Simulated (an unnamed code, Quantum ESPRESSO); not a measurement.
# Screening and band shifts of 1T-SrClBr, 1 layer, part 3 of 7

How does 1T-SrClBr, 1 layer respond to a gate-like field without added charge?

Quantum ESPRESSO 7.5; plane-wave DFT, LDA, GBRV ultrasoft pseudopotentials; geometry and cross-check by the unnamed code with PAW datasets.

So far. Step 3 (SCF with pw.x: no field): The run needed 9 iterations to bring the estimated error under 1e-09 Ry; the largest force on any atom, held or free, is 0.38 eV/Å. Step 4 (Potential by pp.x): The vacuum is flat to 0.1 meV/Å, so its level is well defined. Inside the slab the curve depends on the local part of the pseudopotentials; only the vacuum level has a meaning of its own.

**5. Bands along a path: no field**

A bands run reads the converged density and follows the path given under K_POINTS.

Contents of f0.bands.in:

```
&control
  prefix = 'f0.bands'
  outdir = './out'
  pseudo_dir = './pseudo'
  calculation = 'bands'
  tefield = .true.
  dipfield = .true.
/
&system
  ibrav = 0
  nat = 3
  ntyp = 3
  ecutwfc = 40
  ecutrho = 200
  occupations = 'smearing'
  smearing = 'fd'
  degauss = 0.004
  edir = 3
  emaxpos = 0.97
  eopreg = 0.04
  eamp = 0.0
  nbnd = 18
/
&electrons
  conv_thr = 1e-07
  mixing_beta = 0.4
  electron_maxstep = 120
  mixing_mode = 'local-TF'
/
ATOMIC_SPECIES
  Br  79.9040  br_lda_v1.4.uspp.F.UPF
  Sr  87.6200  sr_lda_v1.uspp.F.UPF
  Cl  35.4500  cl_lda_v1.4.uspp.F.UPF
CELL_PARAMETERS angstrom
  4.51643429986796 -0.00000000000000 0.00000000000000
  -2.25821714993398 3.91134683820904 0.00000000000000
  0.00000000000000 0.00000000000000 20.57012226010000
ATOMIC_POSITIONS crystal
  Br  0.666666666667 0.333333333333 0.428105419368
  Sr  -0.000000000000 0.000000000000 0.506692241831
  Cl  0.333333333333 0.666666666667 0.572512601701
K_POINTS crystal_b
4
  0.0000000000 0.0000000000 0.0000000000 14
  0.5000000000 0.0000000000 0.0000000000 14
  0.3333333333 0.3333333333 0.0000000000 14
  0.0000000000 0.0000000000 0.0000000000 1
```

On the command line:

```
$ cp -r out/f0.save out/f0.bands.save
$ cp out/f0.xml out/f0.bands.xml
$ OMP_NUM_THREADS=1 mpirun -n 2 pw.x -nk 2 -in f0.bands.in > f0.bands.out
```

Output:

```text
[banner, memory and clock lines left out]
Program PWSCF v.7.5 starts

          URL

     Presently no symmetry can be used with electric field

     Atomic positions and unit cell read from directory:
     ./out/f0.bands.save/

     G-vector sticks info

     bravais-lattice index     =            0
     lattice parameter (alat)  =       8.5348  a.u.
     unit-cell volume          =    2452.1978 (a.u.)^3
     number of atoms/cell      =            3
     number of atomic types    =            3
     number of electrons       =        24.00
     number of Kohn-Sham states=           18
     kinetic-energy cutoff     =      40.0000  Ry
     charge density cutoff     =     200.0000  Ry
     Exchange-correlation=  SLA  PZ   NOGX NOGC
                           (   1   1   0   0   0   0   0)

     celldm(1)=   8.534824  celldm(2)=   0.000000  celldm(3)=   0.000000
     celldm(4)=   0.000000  celldm(5)=   0.000000  celldm(6)=   0.000000

     crystal axes: (cart. coord. in units of alat)
               a(1) = (   1.000000  -0.000000   0.000000 )
               a(2) = (  -0.500000   0.866025   0.000000 )
               a(3) = (   0.000000   0.000000   4.554505 )

     reciprocal axes: (cart. coord. in units 2 pi/alat)
               b(1) = (  1.000000  0.577350 -0.000000 )
               b(2) = (  0.000000  1.154701 -0.000000 )
               b(3) = ( -0.000000 -0.000000  0.219563 )

     PseudoPot. # 1 for Br read from file:
     ./pseudo/br_lda_v1.4.uspp.F.UPF
     Pseudo is Ultrasoft + core correction, Zval =  7.0
     Generated by new atomic code, or converted to UPF format
     Using radial grid of  879 points,  6 beta functions with:
                l(1) =   0
                l(2) =   0
                l(3) =   1
                l(4) =   1
                l(5) =   2
                l(6) =   2
     Q(r) pseudized with  8 coefficients,  rinner =    1.100   1.100   1.100
                                                       1.100   1.100

     PseudoPot. # 2 for Sr read from file:
     ./pseudo/sr_lda_v1.uspp.F.UPF
     Pseudo is Ultrasoft + core correction, Zval = 10.0
     Generated by new atomic code, or converted to UPF format
     Using radial grid of  883 points,  6 beta functions with:
                l(1) =   0
                l(2) =   0
                l(3) =   1
                l(4) =   1
                l(5) =   2
                l(6) =   2
     Q(r) pseudized with  6 coefficients,  rinner =    1.400   1.400   1.400
                                                       1.400   1.400

     PseudoPot. # 3 for Cl read from file:
     ./pseudo/cl_lda_v1.4.uspp.F.UPF
     Pseudo is Ultrasoft + core correction, Zval =  7.0
     Generated by new atomic code, or converted to UPF format
     Using radial grid of  909 points,  6 beta functions with:
                l(1) =   0
                l(2) =   0
                l(3) =   1
                l(4) =   1
                l(5) =   2
                l(6) =   2
     Q(r) pseudized with  8 coefficients,  rinner =    1.300   1.300   1.300
                                                       1.300   1.300

     atomic species   valence    mass     pseudopotential
     Br                7.00    79.90400     Br( 1.00)
     Sr               10.00    87.62000     Sr( 1.00)
     Cl                7.00    35.45000     Cl( 1.00)

     No symmetry found

   Cartesian axes

     site n.     atom                  positions (alat units)
         1        Br     tau(   1) = (   0.5000000   0.2886751   1.9498082  )
         2        Sr     tau(   2) = (   0.0000000   0.0000000   2.3077323  )
         3        Cl     tau(   3) = (  -0.0000000   0.5773503   2.6075115  )

     number of k points=    43  Fermi-Dirac smearing, width (Ry)=  0.0040
                       cart. coord. in units 2pi/alat
        k(    1) = (   0.0000000   0.0000000   0.0000000), wk =   0.0465116
        k(    2) = (   0.0357143   0.0206197   0.0000000), wk =   0.0465116
        k(    3) = (   0.0714286   0.0412393   0.0000000), wk =   0.0465116
        k(    4) = (   0.1071429   0.0618590   0.0000000), wk =   0.0465116
        k(    5) = (   0.1428571   0.0824786   0.0000000), wk =   0.0465116
        k(    6) = (   0.1785714   0.1030983   0.0000000), wk =   0.0465116
        k(    7) = (   0.2142857   0.1237179   0.0000000), wk =   0.0465116
        k(    8) = (   0.2500000   0.1443376   0.0000000), wk =   0.0465116
        k(    9) = (   0.2857143   0.1649572   0.0000000), wk =   0.0465116
        k(   10) = (   0.3214286   0.1855769   0.0000000), wk =   0.0465116
        k(   11) = (   0.3571429   0.2061965   0.0000000), wk =   0.0465116
        k(   12) = (   0.3928571   0.2268162   0.0000000), wk =   0.0465116
        k(   13) = (   0.4285714   0.2474358   0.0000000), wk =   0.0465116
        k(   14) = (   0.4642857   0.2680555   0.0000000), wk =   0.0465116
        k(   15) = (   0.5000000   0.2886751   0.0000000), wk =   0.0465116
        k(   16) = (   0.4880952   0.3092948   0.0000000), wk =   0.0465116
        k(   17) = (   0.4761905   0.3299144   0.0000000), wk =   0.0465116
        k(   18) = (   0.4642857   0.3505341   0.0000000), wk =   0.0465116
        k(   19) = (   0.4523810   0.3711537   0.0000000), wk =   0.0465116
        k(   20) = (   0.4404762   0.3917734   0.0000000), wk =   0.0465116
        k(   21) = (   0.4285714   0.4123930   0.0000000), wk =   0.0465116
        k(   22) = (   0.4166667   0.4330127   0.0000000), wk =   0.0465116
        k(   23) = (   0.4047619   0.4536324   0.0000000), wk =   0.0465116
        k(   24) = (   0.3928571   0.4742520   0.0000000), wk =   0.0465116
        k(   25) = (   0.3809524   0.4948717   0.0000000), wk =   0.0465116
        k(   26) = (   0.3690476   0.5154913   0.0000000), wk =   0.0465116
        k(   27) = (   0.3571429   0.5361110   0.0000000), wk =   0.0465116
        k(   28) = (   0.3452381   0.5567306   0.0000000), wk =   0.0465116
        k(   29) = (   0.3333333   0.5773503   0.0000000), wk =   0.0465116
        k(   30) = (   0.3095238   0.5361110   0.0000000), wk =   0.0465116
        k(   31) = (   0.2857143   0.4948717   0.0000000), wk =   0.0465116
        k(   32) = (   0.2619048   0.4536324   0.0000000), wk =   0.0465116
        k(   33) = (   0.2380952   0.4123930   0.0000000), wk =   0.0465116
        k(   34) = (   0.2142857   0.3711537   0.0000000), wk =   0.0465116
        k(   35) = (   0.1904762   0.3299144   0.0000000), wk =   0.0465116
        k(   36) = (   0.1666667   0.2886751   0.0000000), wk =   0.0465116
        k(   37) = (   0.1428571   0.2474358   0.0000000), wk =   0.0465116
        k(   38) = (   0.1190476   0.2061965   0.0000000), wk =   0.0465116
[...]
1.9035   3.0780

          k = 0.3214 0.1856 0.0000 ( 10497 PWs)   bands (ev):

   -37.8417 -20.1127 -19.9687 -19.8772 -17.6360 -17.2545  -6.7665  -6.3703
    -6.2880  -5.7316  -5.4036  -5.2466   0.3725   1.4583   1.8006   2.0069
     2.0390   3.1611

          k = 0.3571 0.2062 0.0000 ( 10475 PWs)   bands (ev):

   -37.8410 -20.1398 -19.9560 -19.8804 -17.6368 -17.2358  -6.8189  -6.3475
    -6.2772  -5.7351  -5.4265  -5.2774   0.3330   1.5954   1.9015   2.1638
     2.1760   3.2193

          k = 0.3929 0.2268 0.0000 ( 10459 PWs)   bands (ev):

   -37.8405 -20.1622 -19.9449 -19.8830 -17.6412 -17.2171  -6.8662  -6.3258
    -6.2685  -5.7285  -5.4449  -5.3101   0.2985   1.6805   2.0419   2.2900
     2.3066   3.2726

          k = 0.4286 0.2474 0.0000 ( 10465 PWs)   bands (ev):

   -37.8401 -20.1789 -19.9362 -19.8850 -17.6465 -17.2014  -6.9037  -6.3071
    -6.2623  -5.7184  -5.4583  -5.3395   0.2720   1.7283   2.1729   2.3958
     2.4235   3.3152

          k = 0.4643 0.2681 0.0000 ( 10462 PWs)   bands (ev):

   -37.8399 -20.1892 -19.9307 -19.8862 -17.6505 -17.1912  -6.9276  -6.2942
    -6.2586  -5.7101  -5.4664  -5.3599   0.2554   1.7537   2.2414   2.5015
     2.5074   3.3425

          k = 0.5000 0.2887 0.0000 ( 10474 PWs)   bands (ev):

   -37.8398 -20.1927 -19.9288 -19.8866 -17.6520 -17.1876  -6.9358  -6.2895
    -6.2573  -5.7070  -5.4691  -5.3673   0.2497   1.7619   2.2592   2.5291
     2.5612   3.3518

          k = 0.4881 0.3093 0.0000 ( 10450 PWs)   bands (ev):

   -37.8398 -20.1919 -19.9287 -19.8880 -17.6508 -17.1882  -6.9334  -6.2955
    -6.2532  -5.7063  -5.4734  -5.3666   0.2576   1.7577   2.2300   2.5562
     2.5703   3.3429

          k = 0.4762 0.3299 0.0000 ( 10458 PWs)   bands (ev):

   -37.8398 -20.1896 -19.9286 -19.8921 -17.6473 -17.1901  -6.9263  -6.3086
    -6.2455  -5.7041  -5.4853  -5.3653   0.2812   1.7450   2.1676   2.5767
     2.6324   3.3236

          k = 0.4643 0.3505 0.0000 ( 10450 PWs)   bands (ev):

   -37.8397 -20.1859 -19.9283 -19.8989 -17.6416 -17.1931  -6.9146  -6.3248
    -6.2384  -5.7008  -5.5031  -5.3642   0.3196   1.7232   2.0986   2.6007
     2.7079   3.3042

          k = 0.4524 0.3712 0.0000 ( 10436 PWs)   bands (ev):

   -37.8397 -20.1807 -19.9279 -19.9080 -17.6340 -17.1972  -6.8985  -6.3426
    -6.2333  -5.6967  -5.5248  -5.3643   0.3717   1.6920   2.0327   2.6351
     2.7752   3.2915

          k = 0.4405 0.3918 0.0000 ( 10454 PWs)   bands (ev):

   -37.8396 -20.1742 -19.9275 -19.9192 -17.6250 -17.2020  -6.8784  -6.3618
    -6.2307  -5.6921  -5.5483  -5.3659   0.4360   1.6523   1.9723   2.6807
     2.8253   3.2906

          k = 0.4286 0.4124 0.0000 ( 10446 PWs)   bands (ev):

   -37.8395 -20.1664 -19.9323 -19.9269 -17.6150 -17.2073  -6.8548  -6.3820
    -6.2306  -5.6879  -5.5713  -5.3694   0.5107   1.6058   1.9170   2.7365
     2.8550   3.3034

          k = 0.4167 0.4330 0.0000 ( 10438 PWs)   bands (ev):

   -37.8395 -20.1575 -19.9466 -19.9263 -17.6045 -17.2130  -6.8281  -6.4033
    -6.2329  -5.6852  -5.5914  -5.3745   0.5938   1.5549   1.8656   2.7993
     2.8687   3.3282

          k = 0.4048 0.4536 0.0000 ( 10432 PWs)   bands (ev):

   -37.8394 -20.1478 -19.9618 -19.9258 -17.5941 -17.2185  -6.7991  -6.4259
    -6.2373  -5.6852  -5.6063  -5.3812   0.6832   1.5014   1.8168   2.8505
     2.8880   3.3610

          k = 0.3929 0.4743 0.0000 ( 10438 PWs)   bands (ev):

   -37.8393 -20.1373 -19.9774 -19.9252 -17.5844 -17.2236  -6.7684  -6.4499
    -6.2429  -5.6887  -5.6146  -5.3889   0.7767   1.4469   1.7701   2.8578
     2.9457   3.3999

          k = 0.3810 0.4949 0.0000 ( 10430 PWs)   bands (ev):

   -37.8392 -20.1266 -19.9929 -19.9247 -17.5759 -17.2280  -6.7370  -6.4752
    -6.2489  -5.6945  -5.6170  -5.3973   0.8719   1.3925   1.7254   2.8582
     3.0020   3.4455

          k = 0.3690 0.5155 0.0000 ( 10444 PWs)   bands (ev):

   -37.8391 -20.1160 -20.0074 -19.9243 -17.5691 -17.2314  -6.7060  -6.5014
    -6.2542  -5.7004  -5.6162  -5.4054   0.9658   1.3390   1.6836   2.8612
     3.0427   3.4978

          k = 0.3571 0.5361 0.0000 ( 10448 PWs)   bands (ev):

   -37.8391 -20.1064 -20.0199 -19.9239 -17.5641 -17.2337  -6.6771  -6.5271
    -6.2582  -5.7050  -5.6143  -5.4125   1.0545   1.2872   1.6469   2.8676
     3.0655   3.5509

          k = 0.3452 0.5567 0.0000 ( 10450 PWs)   bands (ev):

   -37.8390 -20.0994 -20.0288 -19.9237 -17.5612 -17.2349  -6.6539  -6.5488
    -6.2605  -5.7076  -5.6126  -5.4174   1.1322   1.2375   1.6194   2.8749
     3.0750   3.5924

          k = 0.3333 0.5774 0.0000 ( 10446 PWs)   bands (ev):

   -37.8390 -20.0967 -20.0321 -19.9236 -17.5603 -17.2353  -6.6440  -6.5582
    -6.2612  -5.7084  -5.6120  -5.4193   1.1894   1.1918   1.6084   2.8785
     3.0772   3.6084

          k = 0.3095 0.5361 0.0000 ( 10444 PWs)   bands (ev):

   -37.8391 -20.1043 -20.0219 -19.9239 -17.5634 -17.2346  -6.6712  -6.5312
    -6.2598  -5.7065  -5.6137  -5.4111   1.1059   1.2235   1.6565   2.8576
     3.0619   3.5493

          k = 0.2857 0.4949 0.0000 ( 10427 PWs)   bands (ev):

   -37.8393 -20.1155 -20.0031 -19.9243 -17.5705 -17.2347  -6.7083  -6.4907
    -6.2598  -5.7054  -5.6120  -5.3875   1.0323   1.1820   1.7538   2.7933
     2.9575   3.4543

          k = 0.2619 0.4536 0.0000 ( 10451 PWs)   bands (ev):

   -37.8396 -20.1211 -19.9866 -19.9234 -17.5791 -17.2381  -6.7320  -6.4555
    -6.2655  -5.7119  -5.5959  -5.3529   0.9642   1.1322   1.8242   2.6861
     2.7407   3.3936

          k = 0.2381 0.4124 0.0000 ( 10485 PWs)   bands (ev):

   -37.8401 -20.1185 -19.9781 -19.9183 -17.5877 -17.2460  -6.7380  -6.4288
    -6.2770  -5.7239  -5.5639  -5.3130   0.8972   1.1012   1.8249   2.4817
     2.5505   3.3412

          k = 0.2143 0.3712 0.0000 ( 10483 PWs)   bands (ev):

   -37.8407 -20.1069 -19.9792 -19.9085 -17.5968 -17.2576  -6.7269  -6.4128
    -6.2909  -5.7325  -5.5216  -5.2731   0.8352   1.0868   1.7393   2.2293
     2.4158   3.2702

          k = 0.1905 0.3299 0.0000 ( 10469 PWs)   bands (ev):

   -37.8414 -20.0869 -19.9869 -19.8969 -17.6085 -17.2702  -6.7026  -6.4090
    -6.3036  -5.7291  -5.4740  -5.2382   0.7844   1.0650   1.5990   2.0002
     2.2904   3.1769

          k = 0.1667 0.2887 0.0000 ( 10479 PWs)   bands (ev):

   -37.8422 -20.0607 -19.9972 -19.8858 -17.6258 -17.2800  -6.6708  -6.4160
    -6.3145  -5.7056  -5.4243  -5.2126   0.7494   0.9877   1.4796   1.8089
     2.1494   3.0800

          k = 0.1429 0.2474 0.0000 ( 10497 PWs)   bands (ev):

   -37.8431 -20.0373 -20.0009 -19.8764 -17.6512 -17.2839  -6.6380  -6.4294
    -6.3255  -5.6565  -5.3749  -5.1994   0.7247   0.8329   1.4203   1.6671
     1.9919   2.8977

          k = 0.1190 0.2062 0.0000 ( 10501 PWs)   bands (ev):

   -37.8439 -20.0386 -19.9768 -19.8688 -17.6844 -17.2811  -6.6114  -6.4418
    -6.3378  -5.5825  -5.3281  -5.1996   0.5859   0.7643   1.3738   1.5733
     1.8576   2.7280

          k = 0.0952 0.1650 0.0000 ( 10521 PWs)   bands (ev):

   -37.8447 -20.0504 -19.9411 -19.8629 -17.7220 -17.2731  -6.5991  -6.4433
    -6.3509  -5.4915  -5.2866  -5.2115   0.3637   0.7939   1.3030   1.4993
     1.7936   2.5874

          k = 0.0714 0.1237 0.0000 ( 10493 PWs)   bands (ev):

   -37.8453 -20.0620 -19.9067 -19.8586 -17.7591 -17.2628  -6.6033  -6.4293
    -6.3636  -5.3984  -5.2537  -5.2276   0.1535   0.8528   1.2123   1.4404
     1.7865   2.4759

          k = 0.0476 0.0825 0.0000 ( 10493 PWs)   bands (ev):

   -37.8459 -20.0713 -19.8784 -19.8556 -17.7904 -17.2532  -6.6154  -6.4080
    -6.3741  -5.3291  -5.2418  -5.2211  -0.0186   0.9316   1.1276   1.3951
     1.7967   2.3929

          k = 0.0238 0.0412 0.0000 ( 10485 PWs)   bands (ev):

   -37.8462 -20.0772 -19.8598 -19.8539 -17.8113 -17.2465  -6.6259  -6.3903
    -6.3811  -5.3124  -5.2168  -5.2063  -0.1319   1.0118   1.0707   1.3519
     1.8066   2.3398

          k = 0.0000 0.0000 0.0000 ( 10501 PWs)   bands (ev):

   -37.8463 -20.0793 -19.8533 -19.8533 -17.8186 -17.2441  -6.6299  -6.3835
    -6.3835  -5.3139  -5.2010  -5.2010  -0.1715   1.0510   1.0510   1.3279
     1.8104   2.3210

     XML data file, pseudopotentials, collected wavefunctions

[key lines of the parts left out:]
Dipole field          0.0004 Ry au,
```

Hardware: 2 MPI ranks of Arm Neoverse V2, shared host.

Read from the output:

| Item | Value |
| --- | --- |
| valence top, on the run's zero | -5.199 eV |
| gap by band count | 5.028 eV |

Band numbers count within the set of bands kept for display. The electronic bands at the labelled points (eV, zero at the highest filled level of the SCF mesh; v1 is the highest filled band, c1 the lowest empty one):

| point | v4 | v3 | v2 | v1 | c1 | c2 | c3 | c4 |
| --- | --- | --- | --- | --- | --- | --- | --- | --- |
| Γ | -1.18 | -0.11 | 0.00 | 0.00 | 5.03 | 6.25 | 6.25 | 6.53 |
| M | -1.06 | -0.51 | -0.27 | -0.17 | 5.45 | 6.96 | 7.46 | 7.73 |
| K | -1.06 | -0.51 | -0.41 | -0.22 | 6.39 | 6.39 | 6.81 | 8.08 |
| Γ | -1.18 | -0.11 | 0.00 | 0.00 | 5.03 | 6.25 | 6.25 | 6.53 |

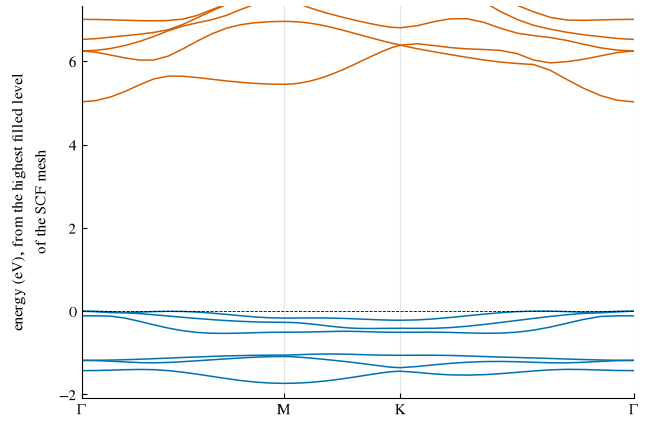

Electronic bands along the path; lines of filled and empty bands in two colours.

Along this path the valence top lies between K and Γ and the conduction bottom at Γ.

**6. Self-consistent run: field 0.1 V/Å**

eamp is the field in Hartree atomic units (1 a.u. = 51.42 V/Å). With dipfield on, it is the field in the vacuum beside an isolated sheet. The run starts from the density of the one before.

Contents of f1.in:

```
&control
  prefix = 'f1'
  outdir = './out'
  pseudo_dir = './pseudo'
  calculation = 'scf'
  tprnfor = .true.
  tefield = .true.
  dipfield = .true.
/
&system
  ibrav = 0
  nat = 3
  ntyp = 3
  ecutwfc = 40
  ecutrho = 200
  occupations = 'smearing'
  smearing = 'fd'
  degauss = 0.004
  edir = 3
  emaxpos = 0.97
  eopreg = 0.04
  eamp = 0.00194469
/
&electrons
  conv_thr = 1e-09
  mixing_beta = 0.4
  electron_maxstep = 120
  mixing_mode = 'plain'
  startingpot = 'file'
/
ATOMIC_SPECIES
  Br  79.9040  br_lda_v1.4.uspp.F.UPF
  Sr  87.6200  sr_lda_v1.uspp.F.UPF
  Cl  35.4500  cl_lda_v1.4.uspp.F.UPF
CELL_PARAMETERS angstrom
  4.51643429986796 -0.00000000000000 0.00000000000000
  -2.25821714993398 3.91134683820904 0.00000000000000
  0.00000000000000 0.00000000000000 20.57012226010000
ATOMIC_POSITIONS crystal
  Br  0.666666666667 0.333333333333 0.428105419368
  Sr  -0.000000000000 0.000000000000 0.506692241831
  Cl  0.333333333333 0.666666666667 0.572512601701
K_POINTS automatic
  6 6 1 0 0 0
```

On the command line:

```
$ cp -r out/f0.save out/f1.save
$ OMP_NUM_THREADS=1 mpirun -n 2 pw.x -nk 2 -in f1.in > f1.out
```

Output:

```text
[banner, memory and clock lines left out]
Program PWSCF v.7.5 starts
[...]
number of electrons       =        24.00
     number of Kohn-Sham states=           16
     kinetic-energy cutoff     =      40.0000  Ry
     charge density cutoff     =     200.0000  Ry
[...]
number of k points=    20  Fermi-Dirac smearing, width (Ry)=  0.0040
[...]
Dense  grid:   117109 G-vectors     FFT dimensions: (  40,  40, 180)
[...]
The initial density is read from file :
[...]
negative rho (up, down):  7.972E-02 0.000E+00
[...]
Starting wfcs are   21 randomized atomic wfcs
[...]
negative rho (up, down):  7.976E-02 0.000E+00
[...]
estimated scf accuracy    <       0.00107550 Ry
[...]
negative rho (up, down):  7.978E-02 0.000E+00
[...]
estimated scf accuracy    <       0.00016363 Ry
[...]
negative rho (up, down):  7.978E-02 0.000E+00
[...]
estimated scf accuracy    <       0.00000442 Ry
[...]
negative rho (up, down):  7.976E-02 0.000E+00
[...]
estimated scf accuracy    <       0.00000136 Ry
[...]
negative rho (up, down):  7.974E-02 0.000E+00
[...]
estimated scf accuracy    <       0.00000007 Ry
[...]
negative rho (up, down):  7.973E-02 0.000E+00
[...]
estimated scf accuracy    <       0.00000003 Ry
[...]
negative rho (up, down):  7.973E-02 0.000E+00
[...]
estimated scf accuracy    <          1.1E-09 Ry
[...]
negative rho (up, down):  7.972E-02 0.000E+00
[...]
Computed dipole along edir(3) :
        Dipole                0.1435 Ry au,          0.3647 Debye
        Dipole field          0.0007 Ry au,
        E field amplitude [Ha a.u.]:  1.9447E-03
        Potential amp.        0.0903 Ry
        Total length         37.3170 bohr
[...]
the Fermi energy is    -1.6277 ev
!    total energy              =    -150.54303598 Ry
     estimated scf accuracy    <          7.2E-10 Ry
     smearing contrib. (-TS)   =      -0.00000000 Ry
     internal energy E=F+TS    =    -150.54303598 Ry
[...]
one-electron contribution =    -489.99755767 Ry
     hartree contribution      =     246.58091906 Ry
     xc contribution           =     -53.46061299 Ry
     ewald contribution        =     146.33466821 Ry
     electric field correction =      -0.00045259 Ry
     convergence has been achieved in   8 iterations
     negative rho (up, down):  7.972E-02 0.000E+00
[...]
Total force =     0.020265     Total SCF correction =     0.000109
[...]
```

This step gave:

```
free energy                          : -2048.2423 eV
Fermi energy                         : -1.628 eV
dipole along the normal              : 0.07593 e·Å
valence top, on the run's zero       : -5.218 eV
conduction bottom, on the run's zero : -0.1529 eV
gap by band count                    : 5.065 eV
```

The dipole goes from 0.0390 to 0.0759 e Å, 0.3698 e Å per V/Å.

**7. Electrostatic potential**

Contents of f1.pot.in:

```
&inputpp
  prefix = 'f1'
  outdir = './out'
  filplot = 'f1.pot.dat'
  plot_num = 11
/
```

On the command line:

```
$ OMP_NUM_THREADS=1 mpirun -n 2 pp.x -in f1.pot.in > f1.pot.out
```

This step gave:

- slope of the potential above: 0.10000 eV/Å
- upper vacuum line continued to the top atoms, over the valence top: 7.636 eV
- slope of the potential below: 0.09999 eV/Å
- lower vacuum line continued to the bottom atoms, over the valence top: 8.117 eV

The slope in the vacuum is 0.100 eV/Å for an applied 0.10 V/Å, as it should be.

(Continued in part 4 of 7.)

[Logs are printed without paths, hosts, clocks, repeated set-up lines and the standing remarks that a program may print on its own settings, such as how far it seeks lower states.]

[Hosts, paths, dates, database ids (printed as entryN), source tags and the programs' standing remarks are cut or masked in the printed files.]

[Maps of the electrostatic potential energy from the unnamed code leave out the sawtooth potential of an applied field or a dipole correction, so their vacuum need not be flat; planar profiles and work functions include it.]
